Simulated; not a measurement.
CH6GeO3 (SMILES C[O][GeH]([OH])[OH])

```xyz
11

C    -0.8765    1.1798    0.9874
O    -0.2782    0.8172   -0.2379
Ge    0.8046   -0.5792   -0.3168
O     1.2755   -0.6110   -2.0133
O    -0.0326   -2.0782    0.0818
H    -1.4734    2.0781    0.8169
H    -1.5364    0.3921    1.3676
H    -0.1298    1.4089    1.7582
H     1.9719   -0.4757    0.6654
H     0.9612    0.1760   -2.4671
H    -0.6211   -2.3649   -0.6216
```

Geometry: PBE0-D4/def2-TZVP.

The calculation used RKS PBE0-D4/def2-TZVPP.

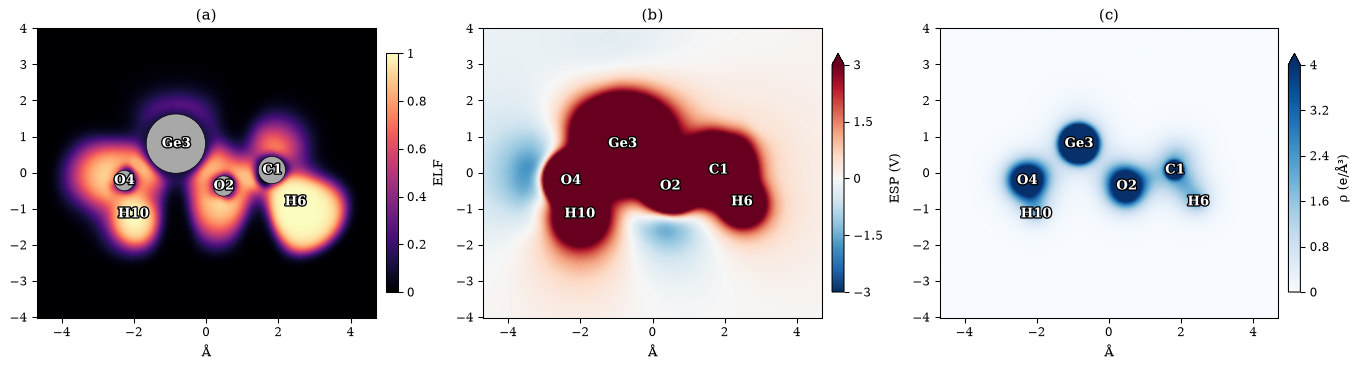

Figure 1. (a) ELF; (b) electrostatic potential; (c) total electron density on the plane of atoms C1, O2 and Ge3. Grey discs cover the atomic cores in the ELF map.

Question: Read the bonding off the picture.

Answer:
- The section cuts through C, O, Ge and H sites.
- C–O (1.41 Å): ρ at the midpoint is about 2 e/Å³, with its minimum of 1.7 e/Å³ about 0.5 Å from C; the ELF peaks at about 0.85 between the atoms, as expected for a shared but strongly polarised pair.
- Ge–O (1.76 Å): ρ is about 1 e/Å³ halfway; the ELF peaks at about 0.85 in the valence shell of O, 0.6 Å from its nucleus, and is about 0.30 at the midpoint.
- O–H (0.96 Å): the density is about 3.8 e/Å³ at the midpoint; the ELF climbs to about 1 towards the hydrogen, as it does in any bond to H (a covalent bond by its length).
- C–H (1.09 Å): the density is about 2.1 e/Å³ at the midpoint; the ELF climbs to about 1 towards the hydrogen: an ordinary covalent bond to hydrogen.
- The ELF also peaks beside O2 and O4, away from the bonds: lone-pair regions.
- In this plane, outside the dense part of the molecule, the potential is most negative (−1.8 V) near O4.

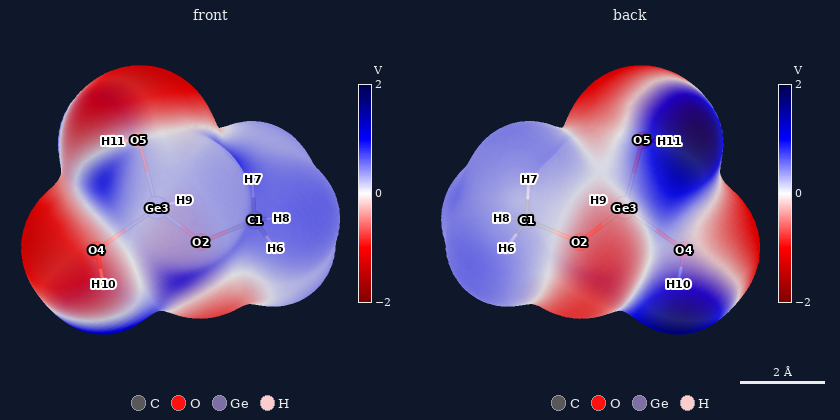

Figure 2. The molecular electrostatic potential painted on the density surface at 0.001 e/bohr³, seen from the front and from behind; red is negative and blue positive.

Question: Where is the surface potential most negative and most positive?

Answer: The most negative region (about −1.2 V) lies over O4 and O5, the most positive (about +1.8 V) over H10 and H11.

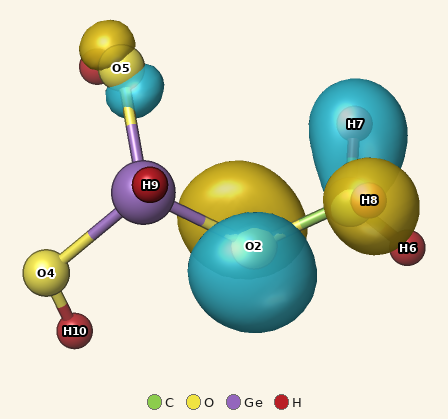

Figure 3. The HOMO at ±0.15 Å⁻³ᐟ² (yellow and cyan are the two phases), seen across its widest extent.

Question: Describe this orbital and give its energy.

Answer: Its weight (Hirshfeld) is mainly on O2 (about 60 %), C1 (about 15 %), H7 (about 5 %), H8 (about 5 %) and Ge3 (about 5 %). Its energy is −8.20 eV.

The PBE0-D4/def2-TZVPP single point behind this (11 atoms in its input) took 3.7 s of wall time on 4 threads of Arm Neoverse V1. Launch command: `dft run in.yaml --threads 4 --pin off --events-out ev --progress --plain --max-ram 10444MiB`. The host was shared, so the time is rough. The program was a development build.
